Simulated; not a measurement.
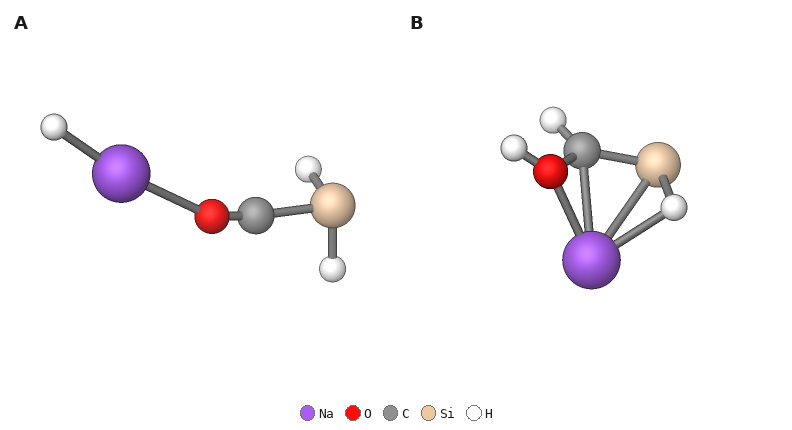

2 stationary structures of one formula. Geometries: PBE-D4/def2-SVP. Electronic energies: PBE-D4/def2-SVP, without zero-point energy. No frequency run is at hand to confirm each as a minimum. Each is one conformer, not always the lowest.

Which structure is the most stable?

B is lowest (C1); A lies 1.195 eV above it.

Cost: of two timed runs behind this (inputs of 7 atoms), the shorter needed 16 s of wall time and the longer 44 s, on 2 threads of Arm Neoverse V1. The hosts were shared with other jobs. The program was a development build.
